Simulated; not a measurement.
# WO2 monolayer (1T) under biaxial strain in the plane of the sheet, part 2 of 2

Wanted: the shifts of the zone-centre modes of WO2 monolayer (1T) with strain.

DFT LDA, scalar-relativistic, plane waves, PAW; PAW set soft_1.

So far. Step 4 (Tight relaxation): The largest force component left is 0.059 meV/Å, within the tolerances set.

## Step 5: Modes at rest

Phonons follow from the second derivative of the energy, found here by linear response.

The modes at rest are the reference of the series.

File input.yaml:

```yaml
crystal:
  lattice:
    - [2.8545574223, 0.0, 0.0]
    - [-1.4272787112, 2.4721192442, 0.0]
    - [0.0, 0.0, 28.308]
  atoms:
    - { symbol: W, position: [0.0, 0.0, 0.3532570298] }
    - { symbol: O, position: [0.3333333333, 0.6666666667, 0.3950480672] }
    - { symbol: O, position: [0.6666666667, 0.3333333333, 0.3114659924] }
  periodic: [true, true, false]
kpoints:
  mp_grid: { grid: [18, 18, 1] }
hamiltonian:
  xc: lda
  pseudopotentials: { kind: paw, paw: { folder: soft_1 }, xc_functional: pbe }
scf:
  occupations: { method: methfessel_paxton, width: 0.2 }
output:
  eigenvalues: true
phonons:
  method: dfpt
```

Command:

```console
$ dft run input.yaml --threads 4 --pin off --max-ram 16384MiB --backend cpu --events-out ev --progress --plain --runs-dir out
```

Numbers of over 12 decimals in the logs are rounded to 6 here.

What it wrote:

```text
Warning: crystal.symmetry: narrowed to the stabiliser of the run's FFT grids — unitary ops 12 → 6. A phonons.method: dfpt run fills in the rows of the dynamical matrix that it does not solve by its symmetry operations, which is exact only for operations that map its FFT grids onto themselves: filled in by any other, the frequencies could depend on the order in which like atoms are typed, or, by more than the grids' own error, on where the crystal sits among the grids' points. Excluded: 6 operations. The run can therefore solve more perturbations, solve them on more k-points, or both, and cost more. [rest of the remark cut]
[...]
Crystal: 3 atoms, lattice volume = 199.764 Å³
Basis set: ecut = 420 eV, 3923 PW (Γ), exchange–correlation on 40×40×384 points (8 copies of the dense FFT grid, shifted against one another)
Bands: 17, of which v1, the nominal top of the filled ones, is band 13 counted from 1 (12 counted from 0)
Symmetry: 12 space group operations
k-points: 91 of 324 (irreducible under 2 space group operations, time reversal used)
[...]
SCF iter   1: F=—  HF=-11243.316633 eV  |F-HF|=—  |Δ(HF+E_count)|=         —  Δρ=6.77e-2  dr2=9.90e0  ethr=3.10e-3  ⟨swp⟩=11.6  Hψ=13344  notcnv=0
[...]
SCF iter  10: F=-11240.971462 eV  HF=-11240.971462 eV  |F-HF|=2.91e-11  |Δ(HF+E_count)|=  3.53e-10  S|Δr|=    0.00e0  Δρ=2.79e-8  dr2=1.14e-12  ethr=1.00e-12  ⟨swp⟩=16.9  Hψ=14816  notcnv=0
SCF 1 converged in 10 iterations: F = -11240.971462 eV  dr2 = 1.14e-12
[...]
DFPT response loops at Γ: preconditioner auto → none (partly filled bands, converged f_vac=0.812); β = 0.50; Broyden in place of MSR1
SCF converged after 10 iterations
[...]
Free energy (F): -11240.971462 eV
[...]
Internal energy: -11240.970313 eV  (E = F + TS)
E sigma→0 (E₀):  -11240.971175 eV
Entropy (-TS):   -0.001149 eV (-0.383 meV/atom)
Fermi energy:    -6.251777 eV
[...]
--- Band table (eV; the first three rows and the last of 91) ---
  k-point 0: bands = [... 9 lower, -10.6734, -9.7537, -9.7537, -6.7144, -6.7144, -5.5353, -2.5071, -1.5864]
  k-point 1: bands = [... 9 lower, -10.5660, -9.9971, -9.8507, -6.7216, -6.5942, -5.5220, -2.3397, -1.7322]
  k-point 2: bands = [... 9 lower, -10.6291, -10.3087, -10.0849, -6.7885, -6.2843, -5.4605, -2.1446, -1.7223]
  k-point 90: bands = [... 9 lower, -12.1066, -11.5946, -10.5405, -6.3346, -5.7074, -3.5104, -1.0822, -0.4249]
--- Phonons (Γ-DFPT): 6 representative perturbations + reference, on 91 of 324 k-points (Σ response iterations 35) ---
  ASR residual: 3.547e-5 → 0.000e0 eV/Å²; symmetrization residual: 1.613e-5 eV/Å²
  The last average, over the group as it would stand without the narrowing to the FFT grids, took up to 4.038e-7 eV/Å² of the zone centre's force constants
  ASR residual per site (eV/Å²): 1.94e-5 3.46e-5 3.55e-5
  Γ frequencies (cm⁻¹): 0.00 0.00 0.00 354.88 354.88 411.68 411.68 586.37 627.12
  non-analytic LO–TO correction: not included (Born effective charges unavailable; polar crystals: no LO–TO splitting at Γ)
```

Elapsed: 20 s, on 4 threads of AMD EPYC 9R45, shared host; peak memory 1.2 GiB.

Reading the cycles: dr2 is the Hartree energy of the density residual (eV), the measure of convergence; HF is the Harris–Foulkes estimate of the energy, which meets the free energy F at convergence.

Numbers from this step:

| Item | Value |
| --- | --- |
| sum-rule residual before enforcement | 3.55e-5 eV/Å² |
| point group | -3m |
| highest optical mode at the zone centre (no LO-TO term) | 627.1 cm⁻¹ |
| lowest optical zone-centre mode | 354.9 cm⁻¹ |

Patterns of degenerate modes are one choice out of their space. Modes at Γ, with each element's share of the kinetic energy:

| mode | frequency (cm⁻¹) | symmetry | W % | O % |
| --- | --- | --- | --- | --- |
| 1 | 0.0 | acoustic | 85 | 15 |
| 2 | 0.0 | acoustic | 85 | 15 |
| 3 | 0.0 | acoustic | 85 | 15 |
| 4 | 354.9 | Eu | 15 | 85 |
| 5 | 354.9 | Eu | 15 | 85 |
| 6 | 411.7 | Eg | 0 | 100 |
| 7 | 411.7 | Eg | 0 | 100 |
| 8 | 586.4 | A2u | 15 | 85 |
| 9 | 627.1 | A1g | 0 | 100 |

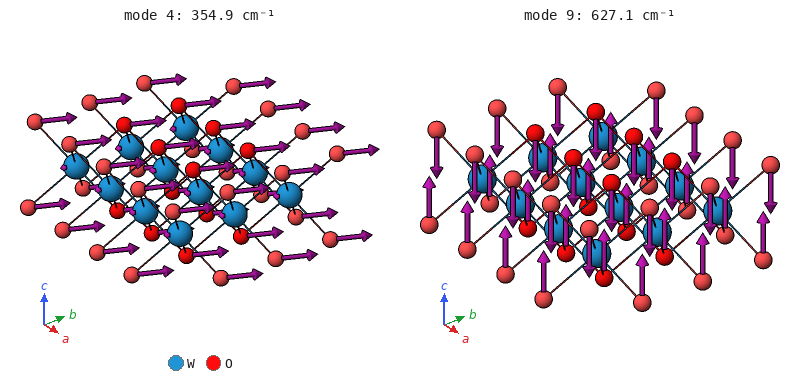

Displacement patterns of modes 4 and 9 at Γ; arrows are exaggerated. 3×2×1 cells are drawn. Some periodic images of atoms are drawn too.

Before it was imposed, the acoustic sum rule was missed by 3.5e-5 eV/Å². Small misses are needed for a sound result but don't prove that mesh and cutoff are converged. The lowest optical mode is real, 355 cm⁻¹.

## Step 6: Relaxation of a member: biaxial strain of +5 % in the plane of the sheet

The cell takes a biaxial strain of +5 % in the plane of the sheet. The cell is held, and the atoms relax in it.

input.yaml, the sections that differ from step 5:

```yaml
crystal:
  lattice:
    - [2.9972852933, 0.0, 0.0]
    - [-1.4986426467, 2.5957252064, 0.0]
    - [0.0, 0.0, 28.308]
  atoms:
    - { symbol: W, position: [0.0, 0.0, 0.3532570298] }
    - { symbol: O, position: [0.3333333333, 0.6666666667, 0.3927377283] }
    - { symbol: O, position: [0.6666666667, 0.3333333333, 0.3137763313] }
  periodic: [true, true, false]
output:
  forces: true
  stress: true
  eigenvalues: true
relax:
  adjacent_minimum: "off"
  f_tol: 0.001
  max_steps: 60
# kpoints, hamiltonian, scf: as in step 5
# phonons: removed
```

What it wrote:

```text
[...]
--- Relaxed structure (4 steps of the walk, 4 accepted, 0 SCFs on fresh bases) ---
  F+E_penalty+E_count = -11240.76280068 eV   max|allowed force component| = 5.370e-5 eV/Å
  cell:  # Å, volume = 220.2399 Å³
    - [2.997285, 2.8867485807833464e-11, 0.0]
    - [-1.498643, 2.595725, 0.0]
    - [0.0, 0.0, 28.308]
  atoms:
    - { symbol: W, position: [0, 0, 0.3532570298] }
    - { symbol: O, position: [0.333333, 0.666667, 0.392094] }
    - { symbol: O, position: [0.666667, 0.333333, 0.314420] }
[key lines of the parts left out:]
SCF converged after 4 iterations
Free energy (F): -11240.762801 eV
Fermi energy:    -5.879390 eV
P = ½ c Tr σ = -8.2972 N/m
```

Run time: 3 s. Hardware: 4 threads; peak memory 0.6 GiB.

Relaxation path:

| step | energy less that of the first step (eV) | largest force component (eV/Å) |
| --- | --- | --- |
| 1 | 0.0000 | 0.3395 |
| 2 | -0.0062 | 0.0032 |
| 3 | -0.0062 | 0.0032 |
| 4 | -0.0062 | 0.0001 |

The run keeps the 12 symmetry operations that it works with, so distortions that break them were not tested.

The atoms that moved most (Å):

| atom | dx | dy | dz | length |
| --- | --- | --- | --- | --- |
| O2 | 0.000 | 0.000 | -0.018 | 0.018 |
| O3 | 0.000 | 0.000 | 0.018 | 0.018 |

The relaxed structure:

```
W O
1.0
     2.99729    0.00000    0.00000
    -1.49864    2.59573    0.00000
     0.00000    0.00000   28.30800
W O
1 2
Direct
  0.00000 0.00000 0.35326
  0.33333 0.66667 0.39209
  0.66667 0.33333 0.31442
```

Numbers from this step:

- area per atom: 2.593 Å²

The largest force component left is 0.054 meV/Å.

## Step 7: Zone-centre modes of the member: biaxial strain of +5 % in the plane of the sheet

The zone-centre modes follow for biaxial strain of +5 % in the plane of the sheet.

input.yaml, the sections that differ from step 6:

```yaml
crystal:
  lattice:
    - [2.9972852933, 0.0, 0.0]
    - [-1.4986426467, 2.5957252064, 0.0]
    - [0.0, 0.0, 28.308]
  atoms:
    - { symbol: W, position: [0.0, 0.0, 0.3532570298] }
    - { symbol: O, position: [0.3333333333, 0.6666666667, 0.3920943637] }
    - { symbol: O, position: [0.6666666667, 0.3333333333, 0.3144196959] }
  periodic: [true, true, false]
output:
  eigenvalues: true
phonons:
  method: dfpt
# kpoints, hamiltonian, scf: as in step 6
# relax: removed
```

What it wrote:

```text
[...]
Crystal: 3 atoms, lattice volume = 220.240 Å³
Basis set: ecut = 420 eV, 4187 PW (Γ), exchange–correlation on 48×48×384 points (8 copies of the dense FFT grid, shifted against one another)
Bands: 17, of which v1, the nominal top of the filled ones, is band 13 counted from 1 (12 counted from 0)
Symmetry: 12 space group operations
k-points: 91 of 324 (irreducible under 2 space group operations, time reversal used)
[...]
SCF iter   1: F=—  HF=-11243.287035 eV  |F-HF|=—  |Δ(HF+E_count)|=         —  Δρ=6.61e-2  dr2=1.05e1  ethr=3.10e-3  ⟨swp⟩=10.8  Hψ=12859  notcnv=0
[...]
SCF iter  12: F=-11240.762699 eV  HF=-11240.762699 eV  |F-HF|=3.64e-12  |Δ(HF+E_count)|=  4.91e-11  S|Δr|=    0.00e0  Δρ=1.68e-8  dr2=5.45e-13  ethr=1.00e-12  ⟨swp⟩=9.0  Hψ=9268  notcnv=0
SCF 1 converged in 12 iterations: F = -11240.762699 eV  dr2 = 5.45e-13
[...]
SCF converged after 12 iterations
[...]
Free energy (F): -11240.762699 eV
[...]
Internal energy: -11240.759654 eV  (E = F + TS)
E sigma→0 (E₀):  -11240.761938 eV
Entropy (-TS):   -0.003046 eV (-1.015 meV/atom)
Fermi energy:    -5.879451 eV
[...]
--- Band table (eV; the first three rows and the last of 91) ---
  k-point 0: bands = [... 9 lower, -10.2444, -9.7361, -9.7361, -6.5098, -6.5098, -4.6747, -2.6628, -1.1546]
  k-point 1: bands = [... 9 lower, -10.1789, -9.9399, -9.8201, -6.4874, -6.4023, -4.6631, -2.5235, -1.3732]
  k-point 2: bands = [... 9 lower, -10.4948, -10.0287, -9.9785, -6.4641, -6.1228, -4.6357, -2.1854, -1.6586]
  k-point 90: bands = [... 9 lower, -11.5942, -11.2570, -10.1879, -5.8796, -5.2865, -4.2414, -1.1901, -0.8219]
[...]
ASR residual: 2.436e-5 → 0.000e0 eV/Å²; symmetrization residual: 1.167e-5 eV/Å²
[...]
ASR residual per site (eV/Å²): 2.44e-5 1.04e-5 9.48e-6
  Γ frequencies (cm⁻¹): 0.00 0.00 0.00 289.82 289.82 354.23 354.23 523.21 561.22
[...]
```

Run time: 22 s. Hardware: 4 threads; peak memory 1.3 GiB; 84 s of CPU time.

This step gave:

```
sum-rule residual before enforcement                    : 2.44e-5 eV/Å²
highest optical mode at the zone centre (no LO-TO term) : 561.2 cm⁻¹
lowest optical zone-centre mode                         : 289.8 cm⁻¹
```

Patterns of degenerate modes are one choice out of their space. The modes at Γ (shares of kinetic energy by element, %):

| mode | frequency (cm⁻¹) | symmetry | W % | O % |
| --- | --- | --- | --- | --- |
| 1 | 0.0 | acoustic | 85 | 15 |
| 2 | 0.0 | acoustic | 85 | 15 |
| 3 | 0.0 | acoustic | 85 | 15 |
| 4 | 289.8 | Eu | 15 | 85 |
| 5 | 289.8 | Eu | 15 | 85 |
| 6 | 354.2 | Eg | 0 | 100 |
| 7 | 354.2 | Eg | 0 | 100 |
| 8 | 523.2 | A2u | 15 | 85 |
| 9 | 561.2 | A1g | 0 | 100 |

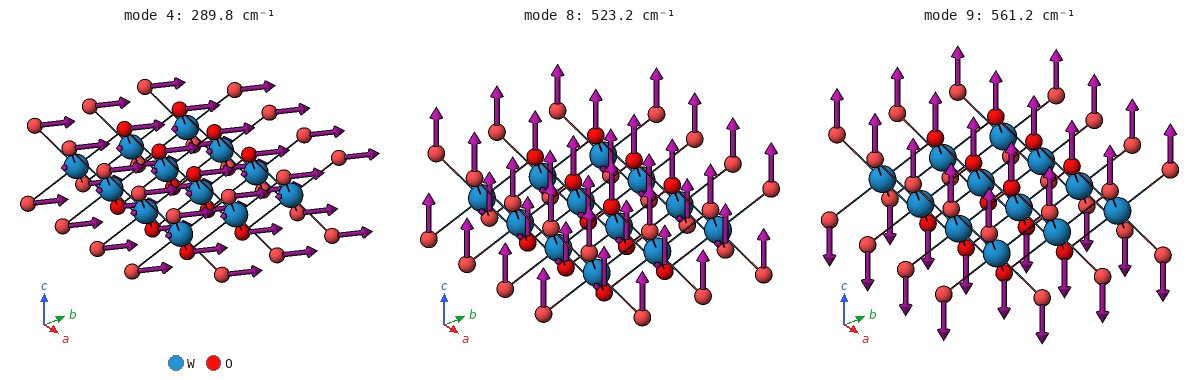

Displacement patterns of modes 4, 8 and 9 at Γ; arrows are exaggerated. 3×2×1 cells are drawn. Some periodic images of atoms are drawn too.

The lowest optical mode is real, 290 cm⁻¹, and the highest lies at 561.2 cm⁻¹.

For the highest optical mode at the zone centre (no LO-TO term), step 5 gave 627 cm⁻¹; this run, with strain 5 %, gives 561 cm⁻¹ (-11 %).

## Step 8: A member of the series: biaxial strain of -3 % in the plane of the sheet

The cell takes a biaxial strain of -3 % in the plane of the sheet. The cell is held, and the atoms relax in it.

input.yaml, the sections that differ from step 7:

```yaml
crystal:
  lattice:
    - [2.7689206996, 0.0, 0.0]
    - [-1.3844603498, 2.3979556669, 0.0]
    - [0.0, 0.0, 28.308]
  atoms:
    - { symbol: W, position: [0.0, 0.0, 0.3532570298] }
    - { symbol: O, position: [0.3333333333, 0.6666666667, 0.396176396] }
    - { symbol: O, position: [0.6666666667, 0.3333333333, 0.3103376636] }
  periodic: [true, true, false]
output:
  forces: true
  stress: true
  eigenvalues: true
relax:
  adjacent_minimum: "off"
  f_tol: 0.001
  max_steps: 60
# kpoints, hamiltonian, scf: as in step 7
# phonons: removed
```

What it wrote:

```text
[...]
Crystal: 3 atoms, lattice volume = 187.958 Å³
Basis set: ecut = 420 eV, 3671 PW (Γ)
Bands: 17, of which v1, the nominal top of the filled ones, is band 13 counted from 1 (12 counted from 0)
Symmetry: 12 space group operations
[...]
k-points: 37 of 324
[...]
--- Relaxed structure (4 steps of the walk, 4 accepted, 0 SCFs on fresh bases) ---
  F+E_penalty+E_count = -11240.87947764 eV   max|allowed force component| = 1.134e-4 eV/Å
  cell:  # Å, volume = 187.9580 Å³
    - [2.768921, 0.0, 0.0]
    - [-1.384460, 2.397956, 0.0]
    - [0.0, 0.0, 28.308]
  atoms:
    - { symbol: W, position: [0, 0, 0.353257] }
    - { symbol: O, position: [0.333333, 0.666667, 0.396733] }
    - { symbol: O, position: [0.666667, 0.333333, 0.309781] }
[key lines of the parts left out:]
SCF converged after 2 iterations
Free energy (F): -11240.879478 eV
Fermi energy:    -6.587000 eV
P = ½ c Tr σ = 7.4740 N/m
```

Elapsed: 2.7 s, on 4 threads; peak memory 0.56 GiB; 9.6 s of CPU time.

Relaxation path:

| step | energy less that of the first step (eV) | largest force component (eV/Å) |
| --- | --- | --- |
| 1 | 0.0000 | 0.3979 |
| 2 | -0.0062 | 0.0217 |
| 3 | -0.0062 | 0.0001 |
| 4 | -0.0062 | 0.0001 |

Forces are held to the 12 operations that the run works with; a distortion that breaks them can't arise in this run.

The atoms that moved most (Å):

| atom | dx | dy | dz | length |
| --- | --- | --- | --- | --- |
| O3 | 0.000 | 0.000 | -0.016 | 0.016 |
| O2 | 0.000 | 0.000 | 0.016 | 0.016 |

Final coordinates:

```xyz
3
Lattice="2.7689 0.0000 0.0000 -1.3845 2.3980 0.0000 0.0000 0.0000 28.3080" Properties=species:S:1:pos:R:3
W     0.0000    0.0000   10.0000
O     0.0000    1.5986   11.2307
O     1.3845    0.7993    8.7693
```

Numbers from this step:

```
area per atom : 2.213 Å²
```

The largest force component left is 0.11 meV/Å.

## Step 9: Zone-centre modes of the member: biaxial strain of -3 % in the plane of the sheet

The zone-centre modes follow for biaxial strain of -3 % in the plane of the sheet.

input.yaml, the sections that differ from step 8:

```yaml
crystal:
  lattice:
    - [2.7689206996, 0.0, 0.0]
    - [-1.3844603498, 2.3979556669, 0.0]
    - [0.0, 0.0, 28.308]
  atoms:
    - { symbol: W, position: [0.0, 0.0, 0.3532570298] }
    - { symbol: O, position: [0.3333333333, 0.6666666667, 0.3967326661] }
    - { symbol: O, position: [0.6666666667, 0.3333333333, 0.3097813935] }
  periodic: [true, true, false]
output:
  eigenvalues: true
phonons:
  method: dfpt
# kpoints, hamiltonian, scf: as in step 8
# relax: removed
```

What it wrote:

```text
[...]
Crystal: 3 atoms, lattice volume = 187.958 Å³
Basis set: ecut = 420 eV, 3671 PW (Γ), exchange–correlation on 40×40×384 points (8 copies of the dense FFT grid, shifted against one another)
Bands: 17, of which v1, the nominal top of the filled ones, is band 13 counted from 1 (12 counted from 0)
Symmetry: 12 space group operations
[...]
k-point 2: bands = [... 9 lower, -10.6583, -10.4983, -10.0635, -7.0306, -6.4047, -6.1379, -2.2319, -1.6912]
  k-point 90: bands = [... 9 lower, -12.3718, -11.7574, -10.7195, -6.7288, -5.9940, -3.0068, -1.0670, -0.2885]
[...]
ASR residual: 1.258e-5 → 0.000e0 eV/Å²; symmetrization residual: 1.094e-5 eV/Å²
[...]
ASR residual per site (eV/Å²): 1.26e-5 1.19e-5 1.16e-5
  Γ frequencies (cm⁻¹): 0.00 0.00 0.00 365.34 365.34 435.82 435.82 634.58 648.62
[...]
[key lines of the parts left out:]
SCF converged after 10 iterations
Free energy (F): -11240.879388 eV
Fermi energy:    -6.587080 eV
```

Run time: 18 s. Hardware: 4 threads; peak memory 1.1 GiB.

Numbers from this step:

```
sum-rule residual before enforcement                    : 1.26e-5 eV/Å²
highest optical mode at the zone centre (no LO-TO term) : 648.6 cm⁻¹
lowest optical zone-centre mode                         : 365.3 cm⁻¹
```

Patterns of degenerate modes are one choice out of their space. The modes at Γ (shares of kinetic energy by element, %):

| mode | frequency (cm⁻¹) | symmetry | W % | O % |
| --- | --- | --- | --- | --- |
| 1 | 0.0 | acoustic | 85 | 15 |
| 2 | 0.0 | acoustic | 85 | 15 |
| 3 | 0.0 | acoustic | 85 | 15 |
| 4 | 365.3 | Eu | 15 | 85 |
| 5 | 365.3 | Eu | 15 | 85 |
| 6 | 435.8 | Eg | 0 | 100 |
| 7 | 435.8 | Eg | 0 | 100 |
| 8 | 634.6 | A2u | 15 | 85 |
| 9 | 648.6 | A1g | 0 | 100 |

The lowest optical mode is real, 365 cm⁻¹, and the highest lies at 648.6 cm⁻¹.

For the highest optical mode at the zone centre (no LO-TO term), step 5 gave 627 cm⁻¹; this run, with strain -3 %, gives 649 cm⁻¹ (+3 %).

## Step 10: All members side by side

The members are set side by side, also those not shown above.

Energies are extrapolated to zero smearing, and E0 is that at rest; the cell is clamped and the atoms are relaxed; all runs use 18×18×1 k points and Methfessel-Paxton smearing of 0.2 eV. State of the crystal along the series:

| strain (%) | E - E0 (meV/atom) |
| --- | --- |
| -3 | 30.46 |
| -2 | 13.18 |
| -1 | 3.222 |
| 0 | 0 |
| 1 | 3.024 |
| 2 | 11.95 |
| 3 | 26.37 |
| 4 | 45.86 |
| 5 | 69.73 |

Optical modes are counted from below at rest and tracked from member to member by their patterns, and modes that stay within 0.3 cm⁻¹ of each other stand once; labels, where given, are those at rest; the cell is clamped and the atoms are relaxed; all runs use 18×18×1 k points and Methfessel-Paxton smearing of 0.2 eV. Optical modes along the series:

| strain (%) | optical mode 1 Eu (cm⁻¹) | optical mode 2 Eg (cm⁻¹) | optical mode 3 A2u (cm⁻¹) | optical mode 4 A1g (cm⁻¹) |
| --- | --- | --- | --- | --- |
| -3 | 365.3 | 435.8 | 634.6 | 648.6 |
| -2 | 363.9 | 431 | 617.8 | 642.1 |
| -1 | 360.3 | 420.7 | 601.6 | 634.3 |
| 0 | 354.9 | 411.7 | 586.4 | 627.1 |
| 1 | 347.4 | 404.8 | 572.1 | 620.1 |
| 2 | 337.5 | 397.6 | 558.5 | 612.3 |
| 3 | 324.8 | 386.9 | 545.2 | 601.6 |
| 4 | 308.9 | 371.4 | 532.8 | 584.8 |
| 5 | 289.8 | 354.2 | 523.2 | 561.2 |

Value and slope at zero strain of a cubic (a lower polynomial where under five rows exist) through the rows within 2 % of rest. Slopes at rest:

| mode | frequency (cm⁻¹) | shift per percent of strain (cm⁻¹) |
| --- | --- | --- |
| optical mode 1 Eu | 354.9 | -6.44 |
| optical mode 2 Eg | 411.9 | -7.8 |
| optical mode 3 A2u | 586.4 | -14.68 |
| optical mode 4 A1g | 627.2 | -6.97 |

## Step 11: Summary of results

```json
{
  "members": "9",
  "highest optical mode at the zone centre (no LO-TO term), at rest": "627.1 cm⁻¹",
  "optical mode 1 Eu, shift per percent": "-6.44 cm⁻¹",
  "optical mode 2 Eg, shift per percent": "-7.80 cm⁻¹",
  "optical mode 3 A2u, shift per percent": "-14.68 cm⁻¹",
  "optical mode 4 A1g, shift per percent": "-6.97 cm⁻¹"
}
```

**Reading.** Within 2 % of rest optical mode 1 Eu and optical mode 2 Eg bend away from a straight line, so a single slope holds only near rest. The fastest shift in the table of slopes is -14.7 cm⁻¹ for each percent (optical mode 3 A2u). These are harmonic frequencies at zero temperature: anharmonic shifts, linewidths and thermal expansion are left out. Spin-orbit coupling is left out, which can matter for the heavy elements here. With no gap, or one that is small against the smearing, the frequencies hang on the k mesh and the smearing, most of all near Kohn anomalies. A semilocal functional can close a gap that the real compound would have, so the metallic treatment may be an artefact of the level. The starting cell was built on a prototype and not taken from a measurement. The PAW files were made for PBE; the program adapts parts of them to the functional of the run, but their partial waves stay those of PBE, an approximation that was not tested in this session. Only the zone centre was solved, so an instability at another wavevector cannot show here.

[Logs are printed without paths, hosts, clocks, repeated set-up lines and the standing remarks that a program may print on its own settings, such as how far it seeks lower states.]

[Hosts, paths, dates, database ids (printed as entryN), source tags and the programs' standing remarks are cut or masked in the printed files.]
